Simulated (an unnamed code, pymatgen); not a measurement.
**Simulating diffraction from Be3TlN**

Wanted: positions, intensities and indices of the lines of Be3TlN. The structure is made up (other elements in a known structure type) and was relaxed with DFT (PBE) in that symmetry; it need not be stable.

Library: pymatgen 2026.9.24; kinematic powder neutron diffraction, constant wavelength, bound coherent scattering lengths of natural elements, Lorentz factor 1/(sin² θ cos θ), nuclear scattering alone.

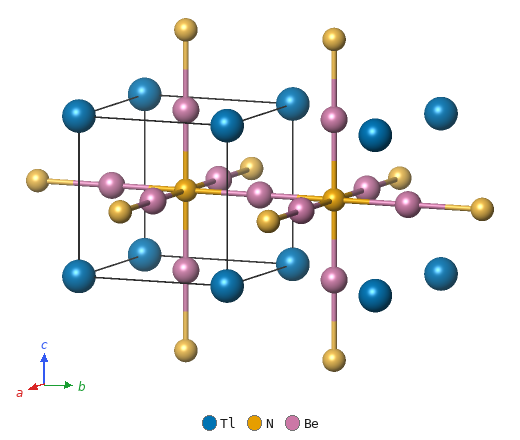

The cell (thallium blue, nitrogen yellow, beryllium pink).

## Run 1: neutrons of λ = 1.909 Å

File run.py:

```python
from pymatgen.analysis.diffraction.neutron import NDCalculator
from pymatgen.core import Lattice, Structure

s = Structure.from_spacegroup(
    "Pm-3m", Lattice.cubic(3.77892),
    ["Tl", "N", "Be"],
    [[0, 0, 0],
     [0.5, 0.5, 0.5],
     [0.5, 0, 0.5]], tol=1e-3)
print(s.composition.formula, "|", len(s), "sites | density %.3f g/cm^3" % s.density)
calc = NDCalculator(wavelength=1.909)
pat = calc.get_pattern(s, two_theta_range=(5, 90))
print("2theta      d       I   hkl x multiplicity")
for tt, d, i, hkls in zip(pat.x, pat.d_hkls, pat.y, pat.hkls):
    if i >= 0.5:
        print("%7.3f %7.4f %7.2f  " % (tt, d, i) + " ".join("(" + " ".join(map(str, h["hkl"])) + ")x%d" % h["multiplicity"] for h in hkls))
```

```console
$ python run.py
```

```text
Be3 Tl1 N1 | 5 sites | density 7.552 g/cm^3
2theta      d       I   hkl x multiplicity
 29.261  3.7789   14.52  (1 0 0)x6
 41.858  2.6721   22.96  (1 1 0)x12
 51.888  2.1818   51.42  (1 1 1)x8
 60.685  1.8895  100.00  (2 0 0)x6
 68.777  1.6900   13.62  (2 1 0)x24
 76.443  1.5427   18.20  (2 1 1)x24
```

Time and hardware: 1.3 s on 4 threads of Arm Neoverse V1, with other jobs on the host, peak memory 0.16 GiB.

6 lines are printed; the strongest is 200 at 60.69° (d = 1.889 Å).

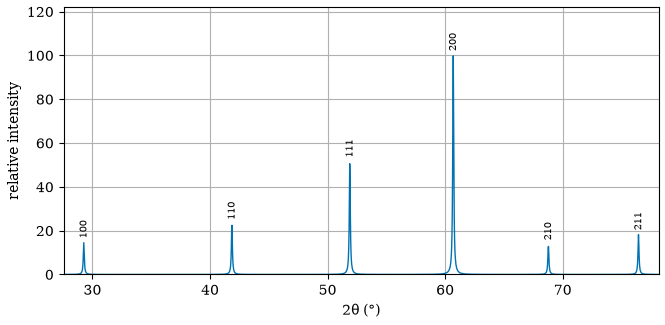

**Reading.** The cell of run 1 is cubic, Pm-3m. In the true structure no condition holds for general hkl: the lattice is primitive. The space group sets no further condition on zones or rows. Absences alone leave P23, Pm-3, P432, P-43m and Pm-3m; intensities must choose among them.

[Logs are printed without paths, hosts, clocks, repeated set-up lines and the standing remarks that a program may print on its own settings, such as how far it seeks lower states.]

[A formula made up here can match a known compound.]
